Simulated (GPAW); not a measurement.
# Match the bands to the compounds

CaS and CaSe in single layers of one structure, both calculated in GPAW with the LDA functional. They differ in one element alone, S and Se, which stand in one column of the periodic table. Each panel has its zero at its own valence-band top.

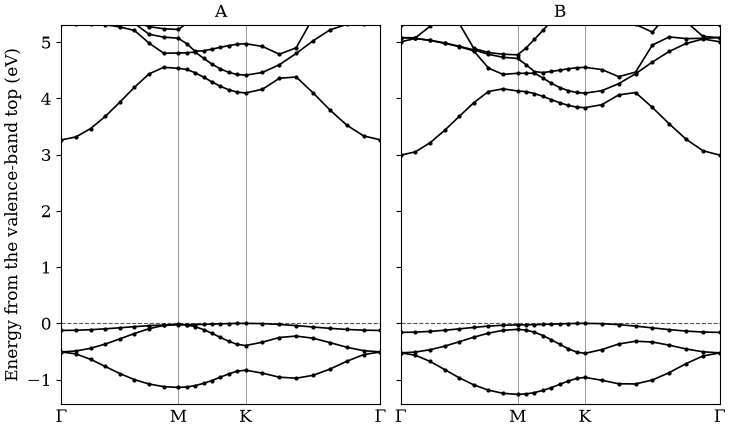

**Which panel shows which compound? The gap falls down the column in these runs.**

A is CaS and B is CaSe.

```
compound  a (Å)  gap on the path (eV)      kind  valence top  conduction bottom
     CaS   4.49                  3.26  indirect            K                  Γ
    CaSe   4.68                  2.99  indirect            K                  Γ
```

Both gaps are indirect on this path. Spin–orbit coupling is left out, which matters most for the heaviest of them.

Wall times in the study that this comes from, which may hold more runs than are used here (GPAW, LDA, 2 atoms, cutoff 450 eV), on shared hosts:

| run | formula | k-mesh | hardware | wall time |
| --- | --- | --- | --- | --- |
| SCF | CaS | 9×9×1 | 4 MPI ranks of Arm Neoverse V1 | 11 s |
| bands | CaS | – | 4 MPI ranks of Arm Neoverse V1 | 12 s |
| SCF | CaSe | 9×9×1 | 8 MPI ranks of Arm Neoverse V1 | 16 s |
| bands | CaSe | – | 8 MPI ranks of Arm Neoverse V1 | 11 s |

Each time is that of one step. Some steps read the files of earlier runs, which need not all be listed here.
